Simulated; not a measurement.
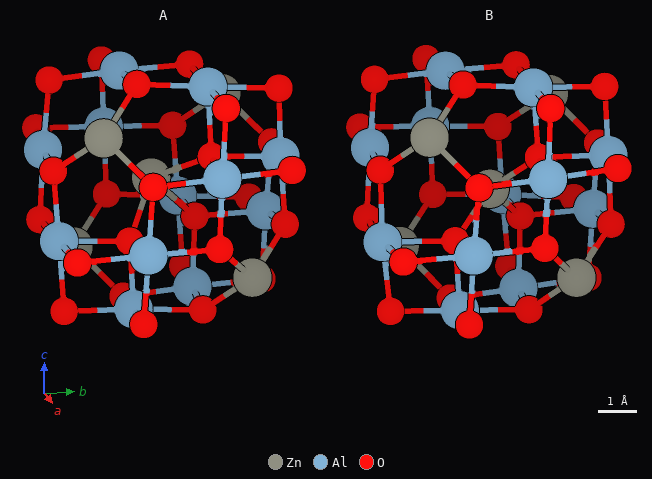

Two geometries of a defect cell of composition Zn$_{8}$Al$_{16}$O$_{31}$, drawn at one scale. One is the start of a relaxation, the other its converged end. Style: ball-and-stick. Shown: the atoms within 5.0 Å of the atom that moves most (axes of the cell of the calculation (origin shifted)), slightly off an axis.

Computed with an electronic-structure code, DFT, PBEsol, PAW, plane waves. (plane-wave cutoff 420 eV; k-point mesh 1 × 1 × 1; mesh shifted by (0.25, 0.25, 0.25); collinear spin; atoms relaxed in a fixed cell; force threshold 0.03 eV/Å; at most 80 steps)

> Which one is relaxed?

Structure A is the relaxed one. The atom that moves furthest is a Zn atom (0.48 Å along [−1 −1 1]). By element the largest moves are Zn 0.48 Å, Al 0.07 Å, O 0.06 Å. The cell stays as it was. Among the contacts that change: O–Zn 1.906 → 2.105 Å, O–Zn 1.944 → 2.107 Å, Al–O 1.842 → 1.917 Å, O–Zn 2.012 → 1.949 Å. Among the angles between lasting bonds that change: O–Zn–O 111.1° → 96.2°, O–Zn–O 109.3° → 96.2°, Zn–O–Al 122.6° → 110.7°. Over 5 geometry steps the energy falls by 1.030 eV per cell of the calculation. Largest force component: 1.3 eV/Å at the start, 0.015 eV/Å at the end. The program noted that the starting moments weren't kept. Cost: 26 s on 1 × NVIDIA H100 80GB HBM3 with 2 threads of AMD EPYC 7R13 Processor, peak memory 1.4 GiB.

Limits of the set-up: the periodic images lie only 8.1 Å apart, so the values are limited by the cell's size.
